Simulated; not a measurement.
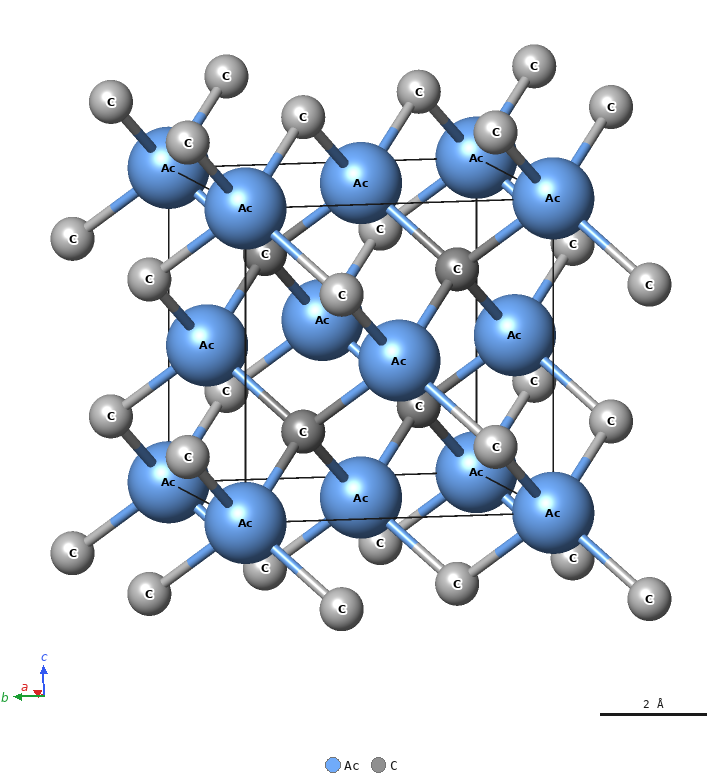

Fig. 1: The structure as given in the input (ball-and-stick view of the cell 4 times as large as that of the calculation, set on its symmetry axes, seen at an oblique angle; neighbours outside the cell are drawn fainter). Near neighbours in the crystal (not all of them lie inside the picture): Ac has 4 C at 2.61 Å; C has 4 Ac at 2.61 Å.

## Single-point calculation of AcC

The run: single-point calculation of AcC (F-43m, 2 atoms in the cell). Method and program: DFT, PBE, plane waves, PAW, Ueff = 8 eV on Ac f, no spin polarisation.

The structure was built on a prototype by a generator; it need not be a known phase.

The input
```yaml
crystal:
  lattice:
    - [4.2552739108, 0.0, 0.0]
    - [-2.1276369554, 3.6851753068, 0.0]
    - [2.1276369554, -1.2283917689, 3.474416599]
  atoms:
    - { symbol: Ac, position: [0.0, 0.0, 0.0] }
    - { symbol: C, position: [0.25, 0.75, 0.25] }
basis:
  ecutwfc: 600
  ecutrho_ratio: 5
kpoints:
  mp_grid: { grid: [9, 9, 10] }
hamiltonian:
  xc: pbe
  hubbard: { sites: [{ species: Ac, l: f, u_eff: 8.0 }], double_counting: fll }
scf:
  occupations: { method: gaussian, width: 0.1 }
output:
  forces: true
  eigenvalues: true
  stress: true
```

Run on 2 threads of Arm Neoverse V1, 24 GiB of memory available, shared host.

Launched with:
```bash
dft run input.yaml --threads 2 --pin off --max-ram 4096MiB --backend cpu --events-out ev --progress --plain --runs-dir out
```

Output
```
Warning: crystal.symmetry: narrowed to the stabiliser of the k-point mesh — unitary ops 24 → 2; excluded 22 operations that carry a point of the 9×9×10 mesh (shift [0, 0, 0]) off the mesh (the run samples exactly the mesh kpoints.mp_grid names, as under crystal.symmetry.detect: false, and its converged state has the mesh's symmetry, not the crystal's; ε∞, the Born charges and the force constants of a linear response (`dielectric:` by the response, `phonons.method: dfpt`) are averaged over those of the crystal's operations that the state keeps within a tolerance, where `mesh_tensors`, `unaveraged_element` or `gamma_mean_max_change_ev_ang2` stands beside them; a row that `dielectric.field_direction` solves alone is averaged likewise, with nothing beside; a Γ-centred mesh of equal divisions is mapped onto itself by every operation and keeps the whole group, as does a half-shifted one under kpoints.further_shifts: images)
Ac: projections on atomic orbitals take those of the free atom [Xe 4f14] 5d10 5f0 6s2 6p6 6d1 7s2, of charge +0.00 (hamiltonian.pseudopotentials.projection_atoms); the dataset's partial waves leave at most 8.6e-6 of an orbital's norm unspanned inside its sphere
C: projections on atomic orbitals take those of the free atom [He] 2s2 2p2, of charge +0.00 (hamiltonian.pseudopotentials.projection_atoms); the dataset's partial waves leave at most 3.7e-9 of an orbital's norm unspanned inside its sphere
Engine: dft, aarch64-unknown-linux-gnu
Pseudopotentials: kind: paw
Pseudopotential: Ac, paw, valence charge 21, recommended cutoff 590 eV (normal), Ac.paw
Pseudopotential: C, paw, valence charge 4, recommended cutoff 420 eV (normal), C.paw
Functional definition: PBE
  parameter kappa = 0.804
  parameter beta = 0.06672455060314922
  exchange = pbe_x(kappa = kappa, mu = beta*pi^2/3)
  correlation = pbe_c(beta = beta)
Crystal: 2 atoms, lattice volume = 54.484 Å³
Basis set: ecut = 600 eV, 1837 PW (Γ), exchange–correlation on 80×80×80 points (8 copies of the dense FFT grid, shifted against one another)
Bands: 17, of which v1, the nominal top of the filled ones, is band 13 counted from 1 (12 counted from 0)
Symmetry: 2 space group operations
k-points: 230 of 810 (time reversal used)
Non-local potential: Ac, projectors of the file, l = 0: 3, l = 1: 3, l = 2: 3, l = 3: 3
Non-local potential: C, projectors of the file, l = 0: 2, l = 1: 2, l = 2: 1
PAW form: soft (Blöchl's): semilocal exchange-correlation on the pseudo side does not see the compensation charge
PAW one-centre angular grid: Ac, 590 points (default); XC on 64 Gauss nodes
PAW one-centre angular grid: C, 110 points (default); XC on 64 Gauss nodes
Initial density: superposition of atomic densities (chi_scale 0.1, normalization cell, long waves kept (reshape's long-wave potential 0.00 eV rms))
Initial wavefunctions: pseudopotential atomic-orbital guess
Functional: x = pbe(κ = 0.804, μ = 0.2195149727645171), c = pbe(β = 0.06672455060314922)
SCF iter   1: F=—  HF=-16283.674923 eV  |F-HF|=—  |Δ(HF+E_count)|=         —  Δρ=5.23e-2  dr2=3.12e0  ethr=3.10e-3  ⟨swp⟩=8.4  Hψ=24087  notcnv=0
preconditioner: auto → Kerker (q_TF=auto, 2.396 Å⁻¹)  [metal: Δε(μ)=0.005 eV  Ē_g=12.556 eV  σ=0.100 eV  W_gap=0.03  n_scr=14 (ndim 8)  ℏωp=18.1 eV  f_vac=0.000  D(μ)=1.78/eV (n_scr^D=14)]
SCF iter   2: F=—  HF=-16283.104899 eV  |F-HF|=—  |Δ(HF+E_count)|=   5.70e-1  Δρ=2.08e-2  dr2=4.88e-1  ethr=3.10e-3  ⟨swp⟩=2.5  Hψ=7898  notcnv=0  defer=2
SCF iter   3: F=—  HF=-16283.028314 eV  |F-HF|=—  |Δ(HF+E_count)|=   7.66e-2  Δρ=1.12e-2  dr2=1.28e-1  ethr=1.95e-3  ⟨swp⟩=2.0  Hψ=4537  notcnv=0  defer=2
SCF iter   4: F=—  HF=-16283.011062 eV  |F-HF|=—  |Δ(HF+E_count)|=   1.73e-2  Δρ=2.36e-3  dr2=3.59e-3  ethr=5.14e-4  ⟨swp⟩=2.6  Hψ=5664  notcnv=0  defer=2
SCF iter   5: F=—  HF=-16283.014395 eV  |F-HF|=—  |Δ(HF+E_count)|=   3.33e-3  Δρ=6.66e-4  dr2=2.51e-4  ethr=1.43e-5  ⟨swp⟩=2.0  Hψ=5418  notcnv=0  defer=2
SCF iter   6: F=—  HF=-16283.014556 eV  |F-HF|=—  |Δ(HF+E_count)|=   1.61e-4  Δρ=1.14e-4  dr2=5.86e-6  ethr=1.00e-6  ⟨swp⟩=2.0  Hψ=4751  notcnv=0  defer=2
SCF iter   7: F=—  HF=-16283.014569 eV  |F-HF|=—  |Δ(HF+E_count)|=   1.34e-5  Δρ=2.23e-5  dr2=2.51e-7  ethr=2.35e-8  ⟨swp⟩=2.0  Hψ=5471  notcnv=0  defer=2
SCF iter   8: F=-16283.014570 eV  HF=-16283.014570 eV  |F-HF|=1.74e-8  |Δ(HF+E_count)|=   6.29e-7  Δρ=5.24e-6  dr2=2.83e-8  ethr=4.00e-10  ⟨swp⟩=8.6  Hψ=23352  notcnv=0
SCF 1 converged in 8 iterations: F = -16283.014570 eV  dr2 = 2.83e-8
  greatest PAW one-centre occupation: 0.994 electrons in one spin orbital (limit 2), on the Ac atom at site 0 (counted from 0), in its partial waves of l = 2
```

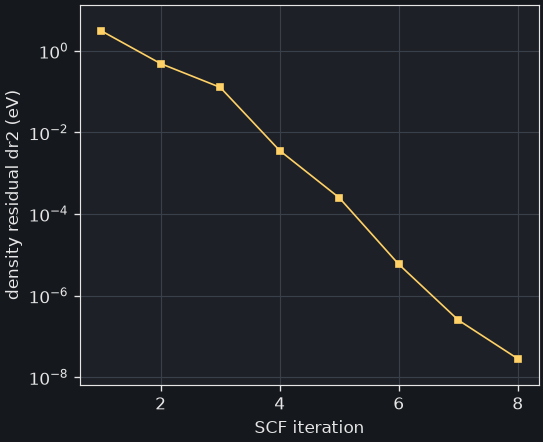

Fig. 2: Convergence of the self-consistent field: density residual dr2 against the SCF iteration. The residual falls at every step.

```
SCF converged after 8 iterations
Free energy (F): -16283.014570 eV
Harris-Foulkes:  -16283.014570 eV  (|F-HF|=1.74e-8)
Internal energy: -16283.007509 eV  (E = F + TS)
E sigma→0 (E₀):  -16283.011039 eV
Entropy (-TS):   -0.007062 eV (-3.531 meV/atom)
Fermi energy:    10.414214 eV
--- Per-component energies (eV) ---
  E_band       = -643.567980
  E_kinetic    = 480.385591
  E_local      = -3620.993386  (includes V_loc(G=0)·N_el)
  E_nonlocal   = 658.825596
  E_hartree    = 1280.245120
  E_xc         = -665.018635
  E_vxc        = -280.712021  (∫ρ·V_xc dr)
  E_hubbard    = 0.835731  (on-site DFT+U / exact-exchange correction)
  E_vhub       = 0.822338  (the Hubbard potential's part of the band-sum identity)
  E_paw        = -11749.289915  (= ΣΔE_a)
  E_vpaw       = -442.389407  (= ΣTr[D̂ρ^β])
  E_aug_tail   = 0.000716  (compensation charges beyond the density's cutoff)
  E_ewald      = -2667.998327
  E_smearing   = -0.007062  (= −TS)
  E_closure    = 0.000000  (closes the sum)
  Σ components = -16283.014570   (vs F -16283.014570, Δ=0.00e0)
--- Forces (eV/Å), atoms counted from 1 ---
  atom   1  Ac    -0.00965101     0.00557201    -0.01916765
  atom   2  C      0.00964560    -0.00556889     0.01916550
  max |Σ_I F_I| component: 5.41e-6 eV/Å
--- Stress (GPa, compression-positive) ---
        4.196811      -0.010949       0.015133
       -0.010949       4.184169      -0.008737
        0.015133      -0.008737       4.272225
  P = ⅓ Tr σ = 4.2177 GPa (42.177 kbar)
--- Band table (eV; the first three rows and the last of 230) ---
  k-point 0: bands = ["-62.7599", "-62.7596", "-62.7489", "-62.7485", "-62.7484", "-23.6162", "-3.1410", "-3.1405", "-3.1389", "1.7168", "8.9659", "8.9692", "8.9692", "11.8399", "14.9577", "14.9581", "17.4804"]
  k-point 1: bands = ["-62.7599", "-62.7596", "-62.7488", "-62.7485", "-62.7484", "-23.6112", "-3.2880", "-3.1555", "-3.1554", "1.8804", "8.8438", "9.0449", "9.0472", "12.2430", "14.7592", "14.7595", "17.3019"]
  k-point 2: bands = ["-62.7599", "-62.7595", "-62.7488", "-62.7484", "-62.7484", "-23.5962", "-3.6271", "-3.1928", "-3.1927", "2.2312", "8.7678", "9.2290", "9.2312", "13.0976", "14.5046", "14.5048", "16.9885"]
  k-point 229: bands = ["-62.7598", "-62.7596", "-62.7489", "-62.7484", "-62.7483", "-23.5390", "-4.2445", "-3.5332", "-3.4678", "3.2066", "8.0823", "11.0081", "11.0237", "12.5958", "14.4089", "16.4915", "17.8385"]
Occupation matrices written to [file]
```

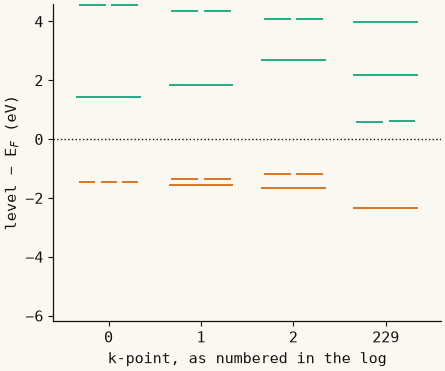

Fig. 3: Kohn–Sham levels near the Fermi level (dotted) at the few k-points that the log prints; levels within 0.02 eV of each other stand side by side. The system is metallic on the full mesh.

Results in brief

```tsv
quantity	value
outcome	converged
space group (tolerance 0.01 Å)	F-43m (216)
electrons treated	25
free energy	−16283.0146 eV
Fermi energy	10.414 eV
gap on the k-point mesh	none (metallic)
pressure	4.22 GPa
largest force (length of the vector)	0.022 eV/Å
wall time	25 s (CPU time 50 s)
peak memory	0.99 GiB
```

Remarks

Settings chosen away from the usual ones: hamiltonian.hubbard set to {"sites": [{"species": "Ac", "l": "f", "u_eff": 8.0}], "double_counting": "fll"}. The program warns: the k-point mesh lowers the symmetry that the run can use. Spin–orbit coupling is left out, which matters for Ac.
